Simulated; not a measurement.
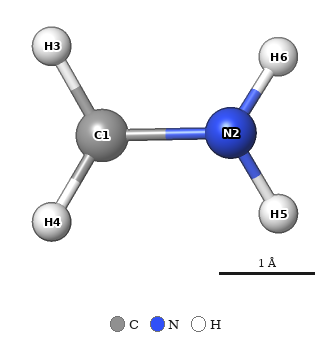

*The starting structure (ball-and-stick view, seen on its broad side; atoms are numbered from 1 in the order of the input).*

Bond lengths as drawn: C–H 1.09 Å, C–N 1.39 Å and H–N 1.01 Å.

Run report: CH4N, molecular dynamics (part 1 of 2)

- system: CH4N, multiplicity 2
- method: UKS PBE0-D4/6-31G*

One setting was made poor on purpose. It belongs to a series of runs on one base structure; here: dynamics from the start. Figures and captions count atoms from 1; the log counts them from 0 in places.

Input:
```yaml
crystal:
  periodic: [false, false, false]
  atoms:
    - { symbol: C, position_ang: [-0.328103, -0.561367, -0.220376] }
    - { symbol: "N", position_ang: [0.374907, 0.537114, 0.27313] }
    - { symbol: H, position_ang: [-1.280202, -0.766447, 0.259473] }
    - { symbol: H, position_ang: [0.275745, -1.414417, -0.514478] }
    - { symbol: H, position_ang: [1.195183, 0.781168, -0.267879] }
    - { symbol: H, position_ang: [-0.195431, 1.359949, 0.423929] }
magnetization:
  spin_polarized: true
  initial_magnetization: 1
basis:
  gaussian: { orbitals: "6-31G*" }
hamiltonian:
  xc: pbe0
  dispersion: d4
md:
  timestep: 2.5
  n_steps: 40
  ensemble: nvt_langevin
  temperature: 1000.0
  initial_velocities: maxwell_boltzmann
  seed: 338706
  friction: 0.05
```

Machine: 1 thread of Arm Neoverse V2, 24 GiB of memory available, shared host.

Launched with:
```bash
dft run input.yaml --threads 1 --pin off --max-ram 2048MiB --backend cpu --events-out ev --progress --plain --runs-dir out
```

Output:
```
Engine: dft, aarch64-unknown-linux-gnu
Functional definition: PBE0
  parameter a = 0.25
  parameter kappa = 0.804
  parameter beta = 0.06672455060314922
  exchange = (1 - a)*pbe_x(kappa = kappa, mu = beta*pi^2/3) + a*exact_x
  correlation = pbe_c(beta = beta)
461 factors; integrals over basis functions are off by at most 3.5e-4 eV
mean field evaluation 1: about -2583.8481 eV, gradient 2.8e1 eV
mean field evaluation 2: about -2583.1797 eV, gradient 3.1e1 eV
mean field evaluation 4: about -2587.1906 eV, gradient 9.4e-1 eV
mean field evaluation 8: about -2587.2027 eV, gradient 1.2e-2 eV
mean field -2587.20273111 eV, -95.0779466994 hartree, gradient 3.6e-5 eV, S^2 0.753277; 0 other end points of the search recorded, 0 dependent functions left out
the calculation of the forces begins
reference -2587.20274469 eV, -95.0779471985 hartree; 9, 8 occupied and 29, 30 virtual orbitals, 461 factors
md step     0: t =     0.00 fs  T =   833.3 K  F+E_penalty+E_count = -2587.24036299 eV  E_kin = 0.646300 eV  (24 SCF iters)
these checks for a lower state are left out or cut short: starts, cluster_reference, orbital_swaps, neighbouring_geometries, increment
461 factors; integrals over basis functions are off by at most 4.2e-4 eV
mean field evaluation 16: about -2586.5241 eV, gradient 5.0e0 eV
mean field -2586.70825936 eV, -95.0597751978 hartree, gradient 1.4e-5 eV, S^2 0.753197; 0 other end points of the search recorded, 0 dependent functions left out
[... from here on the field's lines of each further geometry are left out, up to the last ...]
md step     1: t =     2.50 fs  T =   680.6 K  F+E_penalty+E_count = -2586.74582020 eV  E_kin = 0.527832 eV  (29 SCF iters, 5 dispersion substeps)
md step     2: t =     5.00 fs  T =   288.5 K  F+E_penalty+E_count = -2586.60470409 eV  E_kin = 0.223764 eV  (30 SCF iters, 5 dispersion substeps)
md step     3: t =     7.50 fs  T =   413.7 K  F+E_penalty+E_count = -2586.68317323 eV  E_kin = 0.320828 eV  (29 SCF iters, 5 dispersion substeps)
md step     4: t =    10.00 fs  T =   383.9 K  F+E_penalty+E_count = -2586.54468808 eV  E_kin = 0.297731 eV  (28 SCF iters, 5 dispersion substeps)
md step     5: t =    12.50 fs  T =   652.2 K  F+E_penalty+E_count = -2586.43194811 eV  E_kin = 0.505789 eV  (30 SCF iters, 5 dispersion substeps)
md step     6: t =    15.00 fs  T =  1030.3 K  F+E_penalty+E_count = -2586.59311363 eV  E_kin = 0.799062 eV  (29 SCF iters, 5 dispersion substeps)
md step     7: t =    17.50 fs  T =  1232.1 K  F+E_penalty+E_count = -2585.25384384 eV  E_kin = 0.955575 eV  (30 SCF iters, 5 dispersion substeps)
md step     8: t =    20.00 fs  T =  5525.4 K  F+E_penalty+E_count = -2584.42475108 eV  E_kin = 4.285293 eV  (46 SCF iters, 7 dispersion substeps)
md step     9: t =    22.50 fs  T =  3329.3 K  F+E_penalty+E_count = -2583.50103589 eV  E_kin = 2.582037 eV  (61 SCF iters, 13 dispersion substeps)
md step    10: t =    25.00 fs  T =  3361.5 K  F+E_penalty+E_count = -2584.03698787 eV  E_kin = 2.607058 eV  (42 SCF iters, 13 dispersion substeps)
md step    11: t =    27.50 fs  T =  3475.4 K  F+E_penalty+E_count = -2584.39855578 eV  E_kin = 2.695367 eV  (35 SCF iters, 13 dispersion substeps)
md step    12: t =    30.00 fs  T =  2492.4 K  F+E_penalty+E_count = -2584.48727624 eV  E_kin = 1.932994 eV  (34 SCF iters, 13 dispersion substeps)
md step    13: t =    32.50 fs  T =  2261.5 K  F+E_penalty+E_count = -2584.10726671 eV  E_kin = 1.753947 eV  (32 SCF iters, 13 dispersion substeps)
md step    14: t =    35.00 fs  T =  2616.2 K  F+E_penalty+E_count = -2584.54726897 eV  E_kin = 2.028982 eV  (58 SCF iters, 13 dispersion substeps)
md step    15: t =    37.50 fs  T =  1299.2 K  F+E_penalty+E_count = -2583.74730189 eV  E_kin = 1.007621 eV  (32 SCF iters, 13 dispersion substeps)
md step    16: t =    40.00 fs  T =  1355.1 K  F+E_penalty+E_count = -2584.06590300 eV  E_kin = 1.050943 eV  (57 SCF iters, 13 dispersion substeps)
md step    17: t =    42.50 fs  T =  2231.3 K  F+E_penalty+E_count = -2585.10220344 eV  E_kin = 1.730485 eV  (34 SCF iters, 13 dispersion substeps)
md step    18: t =    45.00 fs  T =  2730.5 K  F+E_penalty+E_count = -2583.06587110 eV  E_kin = 2.117646 eV  (37 SCF iters, 13 dispersion substeps)
md step    19: t =    47.50 fs  T =  6077.0 K  F+E_penalty+E_count = -2582.43828040 eV  E_kin = 4.713077 eV  (39 SCF iters, 13 dispersion substeps)
md step    20: t =    50.00 fs  T =  3357.1 K  F+E_penalty+E_count = -2581.05484570 eV  E_kin = 2.603631 eV  (60 SCF iters, 13 dispersion substeps)
md step    21: t =    52.50 fs  T =  2619.5 K  F+E_penalty+E_count = -2580.41762766 eV  E_kin = 2.031566 eV  (37 SCF iters, 13 dispersion substeps)
md step    22: t =    55.00 fs  T =  2248.8 K  F+E_penalty+E_count = -2580.49010922 eV  E_kin = 1.744107 eV  (38 SCF iters, 13 dispersion substeps)
md step    23: t =    57.50 fs  T =  1766.6 K  F+E_penalty+E_count = -2580.13190335 eV  E_kin = 1.370100 eV  (36 SCF iters, 13 dispersion substeps)
md step    24: t =    60.00 fs  T =  1529.0 K  F+E_penalty+E_count = -2580.48855687 eV  E_kin = 1.185799 eV  (37 SCF iters, 13 dispersion substeps)
md step    25: t =    62.50 fs  T =  1394.5 K  F+E_penalty+E_count = -2579.65929259 eV  E_kin = 1.081550 eV  (35 SCF iters, 13 dispersion substeps)
md step    26: t =    65.00 fs  T =  2832.5 K  F+E_penalty+E_count = -2579.45056360 eV  E_kin = 2.196746 eV  (44 SCF iters, 13 dispersion substeps)
md step    27: t =    67.50 fs  T =  1875.3 K  F+E_penalty+E_count = -2579.02084612 eV  E_kin = 1.454395 eV  (75 SCF iters, 13 dispersion substeps)
md step    28: t =    70.00 fs  T =  1528.7 K  F+E_penalty+E_count = -2578.91162636 eV  E_kin = 1.185603 eV  (41 SCF iters, 13 dispersion substeps)
md step    29: t =    72.50 fs  T =  1331.4 K  F+E_penalty+E_count = -2578.95669521 eV  E_kin = 1.032598 eV  (37 SCF iters, 13 dispersion substeps)
md step    30: t =    75.00 fs  T =  1725.8 K  F+E_penalty+E_count = -2579.22163693 eV  E_kin = 1.338427 eV  (38 SCF iters, 13 dispersion substeps)
md step    31: t =    77.50 fs  T =  1872.9 K  F+E_penalty+E_count = -2579.13519628 eV  E_kin = 1.452542 eV  (36 SCF iters, 13 dispersion substeps)
md step    32: t =    80.00 fs  T =  1637.8 K  F+E_penalty+E_count = -2578.84500466 eV  E_kin = 1.270250 eV  (34 SCF iters, 13 dispersion substeps)
md step    33: t =    82.50 fs  T =  2130.4 K  F+E_penalty+E_count = -2579.58712849 eV  E_kin = 1.652274 eV  (35 SCF iters, 13 dispersion substeps)
md step    34: t =    85.00 fs  T =  2114.0 K  F+E_penalty+E_count = -2578.69619588 eV  E_kin = 1.639512 eV  (33 SCF iters, 13 dispersion substeps)
md step    35: t =    87.50 fs  T =  2103.5 K  F+E_penalty+E_count = -2577.74587525 eV  E_kin = 1.631355 eV  (38 SCF iters, 13 dispersion substeps)
md step    36: t =    90.00 fs  T =  1795.9 K  F+E_penalty+E_count = -2577.61353559 eV  E_kin = 1.392835 eV  (37 SCF iters, 13 dispersion substeps)
md step    37: t =    92.50 fs  T =  2406.5 K  F+E_penalty+E_count = -2578.41633078 eV  E_kin = 1.866370 eV  (42 SCF iters, 13 dispersion substeps)
md step    38: t =    95.00 fs  T =  1389.6 K  F+E_penalty+E_count = -2576.71837738 eV  E_kin = 1.077744 eV  (45 SCF iters, 13 dispersion substeps)
md step    39: t =    97.50 fs  T =  4443.6 K  F+E_penalty+E_count = -2576.96776783 eV  E_kin = 3.446303 eV  (44 SCF iters, 13 dispersion substeps)
the calculation of the forces begins
reference -2574.54121142 eV, -94.6126444331 hartree; 9, 8 occupied and 29, 30 virtual orbitals, 462 factors
462 factors; integrals over basis functions are off by at most 1.2e-4 eV
mean field evaluation 352: about -2559.2882 eV, gradient 2.7e1 eV
mean field evaluation 384: about -2574.5412 eV, gradient 1.9e-5 eV
mean field evaluation 416: about -2574.3606 eV, gradient 3.0e0 eV
mean field -2574.54117055 eV, -94.6126429311 hartree, gradient 1.9e-5 eV, S^2 2.012452; 7 other end points of the search recorded, 0 dependent functions left out
the calculation of the forces begins
reference -2574.54121574 eV, -94.6126445916 hartree; 9, 8 occupied and 29, 30 virtual orbitals, 462 factors
md step    40: t =   100.00 fs  T =  1484.6 K  F+E_penalty+E_count = -2574.57016655 eV  E_kin = 1.151411 eV  (225 SCF iters, 13 dispersion substeps)
```

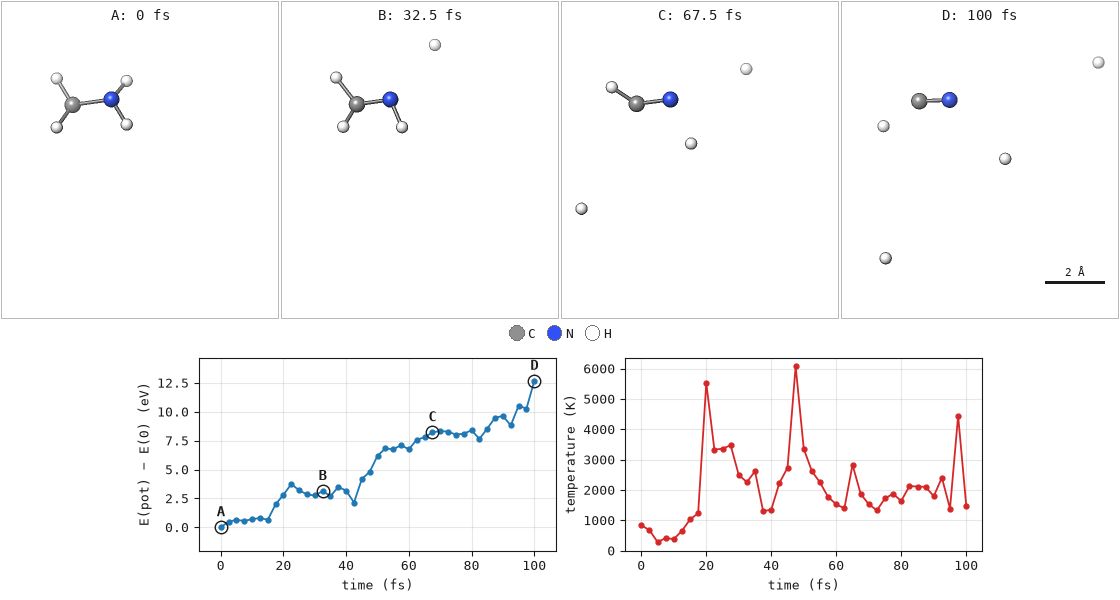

*Frames of the molecular dynamics (ball-and-stick, seen at a tilt) above the curves, on which the letters mark them.*

The trajectory kept here has 41 frames over 100 fs. The temperature starts at 833 K, ranges from 289 to 6077 K and averages 2076 K over the second half. The potential energy ends 12.670 eV above its first value. After an unweighted best fit of the last frame on the first, the root-mean-square displacement is 2.86 Å, and H6 has moved furthest (5.14 Å).

```
Total energy: -2574.57021174 eV, -94.6137101749 hartree
Atom 0 at    -0.247096    -0.544516     0.423073 Å, force    -9.681011   -15.789216     4.423799 eV/Å
Atom 1 at     0.188476     0.357383     0.049832 Å, force     7.084688    13.816600    -5.302177 eV/Å
Atom 2 at    -1.727827    -1.809858     0.047169 Å, force     2.598080     1.971551     0.880595 eV/Å
Atom 3 at     1.649549    -4.165971    -3.769293 Å, force    -0.000221     0.000472     0.000388 eV/Å
Atom 4 at     0.714074     1.168303    -2.550289 Å, force    -0.001631     0.000743    -0.002643 eV/Å
Atom 5 at    -3.298019     6.089009    -1.315209 Å, force     0.000094    -0.000150     0.000037 eV/Å
Dipole moment:    -0.433373    -0.510691     0.009491 e Å
```

Trajectory as extended XYZ (Å, eV, eV/Å), 41 frames, from step=0 to step=40:
```
6
Properties=species:S:1:pos:R:3:forces:R:3 step=0 time_fs=0.0 energy=-2587.24036 temperature=833.3
C    -0.3281   -0.5614   -0.2204    0.0000  -0.0034  -0.0011
N     0.3749    0.5371    0.2731   -0.0002   0.0000   0.0029
H    -1.2802   -0.7664    0.2595   -0.0004   0.0010   0.0003
H     0.2757   -1.4144   -0.5145    0.0004   0.0003  -0.0006
H     1.1952    0.7812   -0.2679    0.0019  -0.0005  -0.0020
H    -0.1954    1.3599    0.4239   -0.0017   0.0026   0.0006
6
Properties=species:S:1:pos:R:3:forces:R:3 step=1 time_fs=2.5 energy=-2586.74582 temperature=680.6
C    -0.3293   -0.5746   -0.2438   -2.6259   2.3067   1.7337
N     0.3701    0.5272    0.2727    2.6472  -1.6883  -1.2590
H    -1.3615   -0.7608    0.2904    2.3320   0.0445  -1.1813
H     0.3915   -1.2894   -0.4069    0.8951  -2.5822  -0.6391
H     1.2078    0.8527   -0.2591   -0.8368  -0.9708   0.4525
H    -0.1043    1.3238    0.4632   -2.4116   2.8899   0.8932
6
Properties=species:S:1:pos:R:3:forces:R:3 step=2 time_fs=5.0 energy=-2586.60470 temperature=288.5
C    -0.3439   -0.5747   -0.2542    3.4514  -0.2995  -0.2433
N     0.3819    0.5021    0.2678   -1.6931   4.6209   1.1457
H    -1.2738   -0.7960    0.2424   -0.1284  -0.3330   0.1822
H     0.5392   -1.3139   -0.3586   -2.3489   0.0316  -0.2894
H     1.2150    0.8575   -0.2253   -0.5519  -0.9119   0.0038
H    -0.1698    1.4534    0.5260    1.2709  -3.1081  -0.7989
6
Properties=species:S:1:pos:R:3:forces:R:3 step=3 time_fs=7.5 energy=-2586.68317 temperature=413.7
C    -0.3409   -0.5762   -0.2609    5.5783  -0.3858  -1.1808
N     0.3886    0.4988    0.2648   -4.0963   2.4166   2.2862
H    -1.2062   -0.8694    0.2031   -2.1950  -0.5584   1.3085
H     0.5228   -1.3504   -0.3517   -2.1958   0.4390  -0.4380
H     1.1803    0.8124   -0.1916    2.0482   0.1537  -1.4601
H    -0.1574    1.3945    0.5202    0.8606  -2.0651  -0.5158
6
Properties=species:S:1:pos:R:3:forces:R:3 step=4 time_fs=10.0 energy=-2586.54469 temperature=383.9
C    -0.3125   -0.5768   -0.2738   -1.7859   0.4763   1.3181
N     0.3717    0.5093    0.2712    4.3435  -5.2966  -1.9079
H    -1.2669   -0.9545    0.2432    1.2991   1.1512  -0.6687
H     0.3752   -1.3443   -0.3425    1.2982  -2.1068  -0.8753
H     1.2242    0.8127   -0.2251   -0.6345  -0.6814   0.2957
H    -0.1033    1.2408    0.4671   -4.5204   6.4573   1.8381
6
Properties=species:S:1:pos:R:3:forces:R:3 step=5 time_fs=12.5 energy=-2586.43195 temperature=652.2
C    -0.3053   -0.5732   -0.2690   -2.4734  -0.3920   1.0065
N     0.3736    0.4991    0.2724   -1.4394   4.2948   0.8748
H    -1.2538   -0.9550    0.2481    1.0084   1.3559  -0.5552
H     0.2664   -1.4444   -0.3900    1.4795  -1.0436  -0.7061
H     1.2374    0.7834   -0.2416   -1.1497  -0.2883   0.5316
H    -0.2870    1.4831    0.5017    2.5745  -3.9268  -1.1517
6
Properties=species:S:1:pos:R:3:forces:R:3 step=6 time_fs=15.0 energy=-2586.59311 temperature=1030.3
C    -0.3176   -0.5787   -0.2519    1.5653  -2.4026  -0.8629
N     0.3762    0.5128    0.2829   -2.6160   2.1988   0.7883
H    -1.2018   -0.8772    0.2402   -1.3754   0.3188   0.7078
H     0.2216   -1.6184   -0.5016   -0.3434   2.8187   0.4052
H     1.1935    0.7525   -0.2404    0.4762   0.3585  -0.3436
H    -0.2816    1.4447    0.4371    2.2934  -3.2921  -0.6948
6
Properties=species:S:1:pos:R:3:forces:R:3 step=7 time_fs=17.5 energy=-2585.25384 temperature=1232.1
C    -0.3272   -0.6029   -0.2432    2.4103  -1.6008  -0.7176
N     0.3713    0.5379    0.2960   11.0099 -16.1276  -1.6919
H    -1.2203   -0.7692    0.2819   -1.4778  -0.2635   0.5719
H     0.1846   -1.6662   -0.5901   -0.7573   3.3227   1.0811
H     1.1772    0.7710   -0.2571    0.4112   0.0359  -0.0550
H    -0.1315    1.1725    0.3157  -11.5963  14.6334   0.8116
6
Properties=species:S:1:pos:R:3:forces:R:3 step=8 time_fs=20.0 energy=-2584.42475 temperature=5525.4
C    -0.3257   -0.6277   -0.2562   -0.2419   3.0713   3.3404
N     0.4080    0.4929    0.2934   -3.8883  -0.0697  -1.3306
H    -1.3013   -0.6663    0.3552    1.4663  -0.6390  -1.2961
H     0.1446   -1.5319   -0.6211    0.2451   0.1853  -0.4019
H     1.1692    0.8337   -0.2966    0.2060  -0.3217  -0.2336
H    -0.6549    1.7427    0.2473    2.2129  -2.2261  -0.0782
6
Properties=species:S:1:pos:R:3:forces:R:3 step=9 time_fs=22.5 energy=-2583.50104 temperature=3329.3
C    -0.3149   -0.6326   -0.2536    0.2255   9.1300   7.1238
N     0.4205    0.4600    0.2800   -2.4677  -1.5997  -3.9874
H    -1.2705   -0.5890    0.3698    1.1055  -1.3045  -1.2607
H     0.1276   -1.4075   -0.6604    1.7598  -3.9848  -3.2071
H     1.1783    0.9106   -0.3676   -0.7952  -2.1141   1.3249
H    -1.0079    2.1384    0.2126    0.1722  -0.1269   0.0065
6
Properties=species:S:1:pos:R:3:forces:R:3 step=10 time_fs=25.0 energy=-2584.03699 temperature=3361.5
C    -0.3080   -0.5912   -0.2108    6.4755   0.9451  -0.2706
N     0.4148    0.4272    0.2488   -1.4001  -0.0880  -3.1388
H    -1.1929   -0.5690    0.3257   -2.2145  -1.4468   0.8208
H     0.1877   -1.5457   -0.8718   -2.0457   2.7974   1.2056
H     1.1881    0.8712   -0.3765   -0.8192  -2.2110   1.3777
H    -1.3215    2.4721    0.1832    0.0041   0.0034   0.0053
6
Properties=species:S:1:pos:R:3:forces:R:3 step=11 time_fs=27.5 energy=-2584.39856 temperature=3475.4
C    -0.2781   -0.5431   -0.1845   -1.5632  -4.8992  -1.6643
N     0.3939    0.3949    0.2081   -0.6926   2.7774   1.5395
H    -1.2849   -0.6406    0.3363    1.0780  -0.7323  -0.7608
H     0.0901   -1.5134   -1.0089   -1.2888   2.9324   1.9494
H     1.1425    0.7050   -0.3263    2.4637  -0.0753  -1.0650
H    -1.6339    2.7596    0.1438    0.0028  -0.0029   0.0012
6
Properties=species:S:1:pos:R:3:forces:R:3 step=12 time_fs=30.0 energy=-2584.48728 temperature=2492.4
C    -0.2598   -0.5216   -0.1838   -8.5649 -10.3662  -3.0525
N     0.3615    0.3825    0.1762    5.7522   8.4451   3.0010
H    -1.3328   -0.7873    0.3444    2.4023   0.6267  -0.9872
H    -0.0769   -1.3153   -1.0222    0.1191   1.3243   0.9793
H     1.2054    0.5572   -0.3648    0.2862  -0.0231   0.0592
H    -1.8984    3.0017    0.1062    0.0051  -0.0068   0.0002
```

The PBE0-D4/6-31G* dynamics run behind this (6 atoms in its input) took 51 s of wall time on one thread of Arm Neoverse V2. The machine was shared, and the program was a development build.
